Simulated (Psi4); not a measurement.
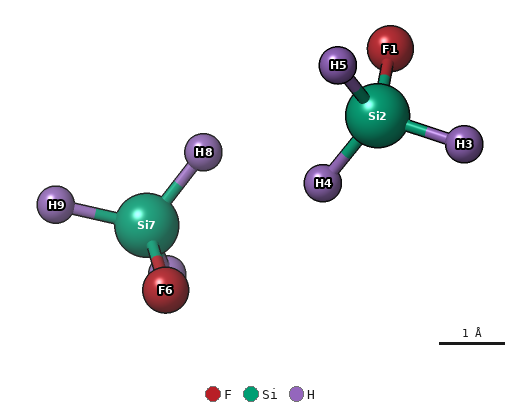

The structure as given in the input (ball-and-stick view, seen at a tilt; atoms are numbered from 1 in the order of the input). Bond lengths as drawn: F–Si 1.61 Å and H–Si 1.45 Å.

# Interaction calculation of Si2H6F2 (part 1 of 2)

The run: interaction calculation of Si2H6F2. Method and program: CCSD(T)/STO-3G, RHF (Psi4 1.11).

The geometry comes from this level: GFN2-xTB.

### The input (calc.dat)
```
memory 1600 MB

molecule mol {
  0 1
  F     -2.122160     1.736890    -0.290290
  Si    -0.959350     1.862480    -1.395450
  H     -1.661660     1.907010    -2.668680
  H     -0.136050     0.679570    -1.217670
  H     -0.281040     3.109290    -1.076040
  --
  0 1
  F      1.754980    -1.670220     0.015710
  Si     0.983190    -1.868900     1.413000
  H     -0.046530    -0.843750     1.424580
  H      2.005350    -1.685820     2.431820
  H      0.463260    -3.226550     1.362990
  symmetry c1
  no_reorient
  no_com
}

set globals {
  basis       STO-3G
  freeze_core true
  cc_type     df
  scf_type    df
}

energy("ccsd(t)", bsse_type='cp')
```

Launched with:
```bash
psi4 -n 1 calc.dat calc.out
```

### Log
```
Psi4 1.11 release

  //>>>>>>>>>>>>>>>>>>>>>>>>>>>>>>>>>>>//
  //   ManyBody Setup: N-Body Levels 2 //
  //<<<<<<<<<<<<<<<<<<<<<<<<<<<<<<<<<<<//

    Model chemistry "(auto)" (§A):          3
        Number of 1-body computations:      2 (nocp: 0, cp: 2, vmfc_compute: 0)
        Number of 2-body computations:      1 (nocp: 0, cp: 1, vmfc_compute: 0)

    -----------------------------------------------------------------------
                               Psi4 1.11 release

    h
    h
    h

    -----------------------------------------------------------------------

    Memory:     1.5 GiB
    Threads:    1
                ecpint, einsums, f̶o̶r̶t̶e̶, gauxc, gcp, g̶d̶m̶a̶, geometric, g̶p̶u̶_̶d̶f̶c̶c̶,
                i̶n̶t̶e̶g̶r̶a̶t̶o̶r̶x̶x̶, i̶p̶i̶, libefp, m̶d̶i̶, m̶p̶2̶d̶, m̶r̶c̶c̶, ooo,
                o̶p̶e̶n̶f̶e̶r̶m̶i̶o̶n̶p̶s̶i̶4̶, pcmsolver, p̶s̶i̶4̶f̶o̶c̶k̶c̶i̶, p̶s̶i̶x̶a̶s̶,
                p̶y̶e̶i̶n̶s̶u̶m̶s̶, r̶e̶s̶p̶, s̶i̶m̶i̶n̶t̶, s̶n̶s̶m̶p̶2̶,
                v̶2̶r̶d̶m̶_̶c̶a̶s̶s̶c̶f̶

    For method 'CCSD(T)', SCF Algorithm Type (re)set to DISK_DF.

   => Loading Basis Set <=

    Name: STO-3G
    Role: ORBITAL
    Keyword: BASIS

         ---------------------------------------------------------
                                   SCF
                              RHF Reference
                        1 Threads,   1525 MiB Core
         ---------------------------------------------------------

  ==> Geometry <==

    Molecular point group: c1
    Full point group: C1

    Geometry (in Bohr), charge = 0, multiplicity = 1:

       Center              X                  Y                   Z               Mass
    ------------   -----------------  -----------------  -----------------  -----------------
      Gh(F)          -4.010301194402     3.282246410046    -0.548568596959    18.998403162730
      Gh(SI)         -1.812908758458     3.519577114143    -2.637018321770    27.976926534650
      Gh(H)          -3.140082313628     3.603726618509    -5.043074316487     1.007825032230
      Gh(H)          -0.257097239368     1.284201183077    -2.301062811186     1.007825032230
      Gh(H)          -0.531088630299     5.875706544625    -2.033420900038     1.007825032230
         F            3.316431555656    -3.156258369262     0.029687597431    18.998403162730
         SI           1.857959829289    -3.531709155868     2.670183015272    27.976926534650
         H           -0.087928956618    -1.594456418355     2.692066043805     1.007825032230
         H            3.789562285687    -3.185738096819     4.595473786411     1.007825032230
         H            0.875434524880    -6.097295830096     2.575677811738     1.007825032230

  Running in c1 symmetry.

  Rotational constants: A =      0.24177  B =      0.02783  C =      0.02547 [cm^-1]
  Rotational constants: A =   7248.03097  B =    834.36573  C =    763.43873 [MHz]
  Nuclear repulsion =   63.265479974011846

  Charge       = 0
  Multiplicity = 1
  Electrons    = 26
  Nalpha       = 13
  Nbeta        = 13

  ==> Algorithm <==

  SCF Algorithm Type is DISK_DF.
  DIIS enabled.
  MOM disabled.
  Fractional occupation disabled.
  Guess Type is SAD.
  Energy threshold   = 1.00e-08
  Density threshold  = 1.00e-08
  Integral threshold = 1.00e-12

  ==> Primary Basis <==

  Basis Set: STO-3G
    Blend: STO-3G
    Number of shells: 22
    Number of basis functions: 34
    Number of Cartesian functions: 34
    Spherical Harmonics?: true
    Max angular momentum: 1

   => Loading Basis Set <=

    Name: (STO-3G AUX)
    Role: JKFIT
    Keyword: DF_BASIS_SCF

  ==> Integral Setup <==

  ==> DiskDFJK: Density-Fitted J/K Matrices <==

    J tasked:                  Yes
    K tasked:                  Yes
    wK tasked:                  No
    Integrals threads:           1
    Memory [MiB]:             1144
    Algorithm:                Core
    Integral Cache:           SAVE
    Schwarz Cutoff:          1E-12
    Fitting Condition:       1E-10

   => Auxiliary Basis Set <=

  Basis Set: (STO-3G AUX)
    Blend: DEF2-UNIVERSAL-JKFIT
    Number of shells: 162
    Number of basis functions: 518
    Number of Cartesian functions: 616
    Spherical Harmonics?: true
    Max angular momentum: 4

  Minimum eigenvalue in the overlap matrix is 2.9720040610E-01.
  Reciprocal condition number of the overlap matrix is 1.5603663904E-01.
    Using symmetric orthogonalization.

  ==> Pre-Iterations <==

  SCF Guess: Superposition of Atomic Densities via on-the-fly atomic UHF (no occupation information).

   -------------------------
    Irrep   Nso     Nmo
   -------------------------
     A         34      34
   -------------------------
    Total      34      34
   -------------------------

  ==> Iterations <==

                           Total Energy        Delta E     RMS |[F,P]|

   @DF-RHF iter SAD:  -383.83677397047319   -3.83837e+02   0.00000e+00
   @DF-RHF iter   1:  -385.34280070970738   -1.50603e+00   6.02436e-03 ADIIS/DIIS
   @DF-RHF iter   2:  -385.38504457287701   -4.22439e-02   1.12692e-03 ADIIS/DIIS
   @DF-RHF iter   3:  -385.38638392831677   -1.33936e-03   3.57879e-04 ADIIS/DIIS
   @DF-RHF iter   4:  -385.38660837853030   -2.24450e-04   3.62349e-05 DIIS
   @DF-RHF iter   5:  -385.38661050303904   -2.12451e-06   4.03326e-06 DIIS
   @DF-RHF iter   6:  -385.38661052184040   -1.88014e-08   4.34763e-07 DIIS
   @DF-RHF iter   7:  -385.38661052205242   -2.12026e-10   2.81220e-08 DIIS
   @DF-RHF iter   8:  -385.38661052205276   -3.41061e-13   2.12914e-09 DIIS
  Energy and wave function converged.

  ==> Post-Iterations <==

    Orbital Energies [Eh]
    ---------------------

    Doubly Occupied:

       1A    -68.018002     2A    -25.805677     3A     -5.999507
       4A     -4.025670     5A     -4.024453     6A     -4.024449
       7A     -1.418743     8A     -0.689061     9A     -0.496535
      10A     -0.495513    11A     -0.439298    12A     -0.381017
      13A     -0.380216

    Virtual:

      14A      0.254099    15A      0.468030    16A      0.541403
      17A      0.582467    18A      0.586679    19A      0.603783
      20A      0.605001    21A      0.642510    22A      1.228396
      23A      1.308632    24A      1.312806    25A      1.317347
      26A      3.299175    27A      3.299687    28A      3.554404
      29A      4.385760    30A     12.494862    31A     12.566651
      32A     12.570968    33A     39.600684    34A    101.640019

    Final Occupation by Irrep:
              A
    DOCC [    13 ]
    NA   [    13 ]
    NB   [    13 ]

  @DF-RHF Final Energy:  -385.38661052205276

   => Energetics <=

    Nuclear Repulsion Energy =             63.2654799740118463
    One-Electron Energy =                -664.9078978628199366
    Two-Electron Energy =                 216.2558073667553060
    Total Energy =                       -385.3866105220527061

Computation Completed

Properties will be evaluated at   0.000000,   0.000000,   0.000000 [a0]

Properties computed using the SCF density matrix

 Multipole Moments:

 ------------------------------------------------------------------------------------
     Multipole            Electronic (a.u.)      Nuclear  (a.u.)        Total (a.u.)
 ------------------------------------------------------------------------------------

 L = 1.  Multiply by 2.5417464519 to convert [e a0] to [Debye]
 Dipole X            :        -60.7122111           60.4363895           -0.2758216
 Dipole Y            :         88.6637175          -88.7277439           -0.0640264
 Dipole Z            :        -47.0270783           47.5129682            0.4858900
 Magnitude           :                                                    0.5623753

 ------------------------------------------------------------------------------------

	total time  =          1 seconds =       0.02 minutes
  Constructing Basis Sets for FNOCC...

   => Loading Basis Set <=

    Name: (STO-3G AUX)
    Role: JKFIT
    Keyword: DF_BASIS_SCF

   => Loading Basis Set <=

    Name: (STO-3G AUX)
    Role: RIFIT
    Keyword: DF_BASIS_CC

        *******************************************************
        *                                                     *
        *                       DF-CCSD                       *
        *                 Density-fitted CCSD                 *
        *                                                     *
        *                                                     *
        *******************************************************

  ==> 3-index integrals <==

 => Primary Basis Set <=

  Basis Set: STO-3G
    Blend: STO-3G
    Number of shells: 22
    Number of basis functions: 34
    Number of Cartesian functions: 34
    Spherical Harmonics?: true
    Max angular momentum: 1

 => Auxiliary Basis Set <=

  Basis Set: (STO-3G AUX)
    Blend: DEF2-SVP-RI
    Number of shells: 108
    Number of basis functions: 304
    Number of Cartesian functions: 346
    Spherical Harmonics?: true
    Max angular momentum: 3

  DFTensor Memory: Qso construction needs 0.006 GiB; user supplied 1.416 GiB.
    Number of auxiliary functions:         304

  ==> Memory <==

        Total memory available:              1.490 [GiB]
        CCSD memory requirements:            0.007 [GiB]
            3-index integrals:               0.002 [GiB]
            CCSD intermediates:              0.005 [GiB]
        (T) algorithm:                       0.000 [GiB] (low-memory)

  ==> Input parameters <==

        Freeze core orbitals?                 yes
        Use frozen natural orbitals?           no
        r_convergence:                  1.000e-07
        e_convergence:                  1.000e-06
        Number of DIIS vectors:                 8
        Number of frozen core orbitals:         6
        Number of active occupied orbitals:     7
        Number of active virtual orbitals:     21
        Number of frozen virtual orbitals:      0

  Begin singles and doubles coupled cluster iterations

   Iter  DIIS          Energy       d(Energy)          |d(T)|     time
      0   0 1   -0.0542161638   -0.0542161638    0.1553518975        0
      1   1 1   -0.0676751294   -0.0134589656    0.0528847695        0
      2   2 1   -0.0731468970   -0.0054717676    0.0186832282        0
      3   3 1   -0.0758740628   -0.0027271658    0.0071179613        0
      4   4 1   -0.0759013558   -0.0000272931    0.0009308218        0
      5   5 1   -0.0759085425   -0.0000071866    0.0003484047        0
      6   6 1   -0.0759114483   -0.0000029058    0.0000922971        0
      7   7 1   -0.0759115445   -0.0000000962    0.0000171219        0
      8   8 1   -0.0759116137   -0.0000000692    0.0000051040        0
      9   8 2   -0.0759116568   -0.0000000431    0.0000013038        0
     10   8 3   -0.0759116586   -0.0000000018    0.0000005598        0
     11   8 4   -0.0759116618   -0.0000000032    0.0000002484        0
     12   8 5   -0.0759116581    0.0000000037    0.0000000525        0

  CCSD iterations converged!

        T1 diagnostic:                        0.008379475224
        D1 diagnostic:                        0.020516666729

        OS MP2 correlation energy:           -0.050507410825
        SS MP2 correlation energy:           -0.003708752953
        MP2 correlation energy:              -0.054216163778
      * MP2 total energy:                  -385.440826685831

        OS CCSD correlation energy:          -0.072100515374
        SS CCSD correlation energy:          -0.003811142730
        CCSD correlation energy:             -0.075911658104
      * CCSD total energy:                 -385.462522180157

  Total time for CCSD iterations:       0.30 s (user)
                                        0.08 s (system)
                                           0 s (total)

  Time per iteration:                   0.02 s (user)
                                        0.01 s (system)
                                        0.00 s (total)

	total time  =          0 seconds =       0.00 minutes
```

The Psi4 run behind this (10 atoms in its input) lasted 6.6 s of wall time on one thread of AMD EPYC 7B13 (Zen 3). The host was shared with other jobs.
